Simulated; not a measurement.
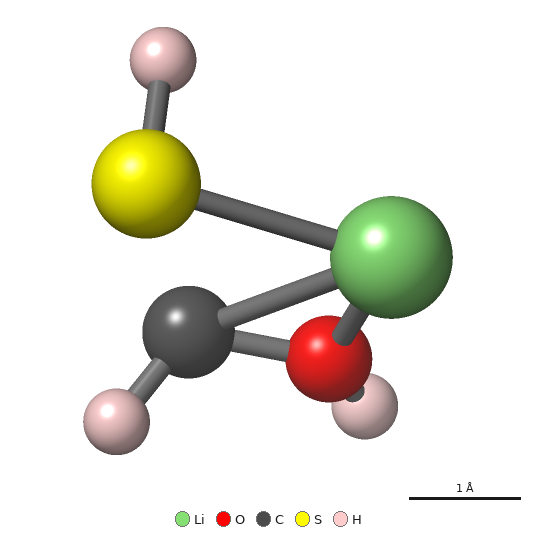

The structure as it stands in the input.

Input:

```yaml
crystal:
  periodic: [false, false, false]
  atoms:
    - {symbol: Li, position_ang: [-1.772530, -0.306820, -0.282072]}
    - {symbol: O, position_ang: [-0.942077, 0.533634, 0.973444]}
    - {symbol: C, position_ang: [0.267364, 0.197082, 0.668559]}
    - {symbol: S, position_ang: [0.317832, -0.958360, -1.088312]}
    - {symbol: H, position_ang: [-1.081593, 1.234184, 1.629694]}
    - {symbol: H, position_ang: [0.775639, -0.539791, 1.309348]}
    - {symbol: H, position_ang: [0.391656, 0.086711, -1.929374]}
basis:
  gaussian: {orbitals: def2-SVP}
hamiltonian: {xc: pbe, dispersion: d4}
relax: {f_tol: 0.03, max_steps: 250}
```

It was started with:

```sh
dft run in.yaml --threads 2 --pin off --events-out ev --progress --plain --max-ram 4352MiB
```

Result (its end):

```
mean field -14157.00184161 eV, -520.2602217185 hartree, gradient 1.8e-5 eV, S^2 0.000000; 1 other end points of the search recorded, 0 dependent functions left out
the calculation of the forces begins
reference -14157.00191963 eV, -520.2602245857 hartree; 18, 18 occupied and 52, 52 virtual orbitals, 816 factors
Total energy: -14157.12462923 eV, -520.2647340805 hartree
Atom 0 at    -1.775396    -0.666516    -0.003149 Å, force     0.001096     0.000569     0.001731 eV/Å
Atom 1 at    -1.005970     0.512027     1.087402 Å, force    -0.013840     0.013545    -0.001976 eV/Å
Atom 2 at     0.388439     0.084302     0.657515 Å, force     0.011990    -0.003171    -0.001492 eV/Å
Atom 3 at     0.282040    -0.716157    -1.019031 Å, force    -0.004872    -0.000581     0.000119 eV/Å
Atom 4 at    -0.946155     1.478593     1.116192 Å, force    -0.001473    -0.008657    -0.000141 eV/Å
Atom 5 at     0.589928    -0.820670     1.282273 Å, force     0.004719     0.000509    -0.008549 eV/Å
Atom 6 at     0.423404     0.375060    -1.839915 Å, force     0.002380    -0.002213     0.010307 eV/Å
Dipole moment:    -0.984412    -0.121167    -0.128693 e Å
```

Run time: the run behind this (7 atoms in its input) took 21 s of wall time on 2 threads of Arm Neoverse V1. The host was shared with other jobs. The program was a development build.
